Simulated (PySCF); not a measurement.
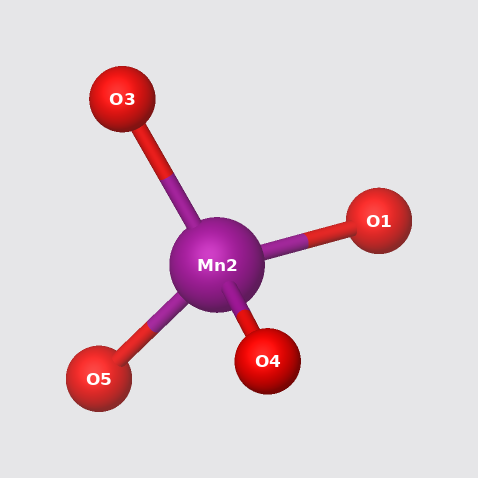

The atoms are numbered. State: charge −1, singlet. Computed geometry: PBE0-D3(BJ)/def2-SVP optimisation. No frequency run is at hand to confirm it as a minimum.

What are the angles O1–Mn2–O3?

```json
{"angle": "O1–Mn2–O3", "degrees": "109.6"}
```

The PBE0-D3(BJ)/def2-SVP geometry optimisation behind this (5 atoms in its input) took 40 s of wall time on one thread (processor not recorded).
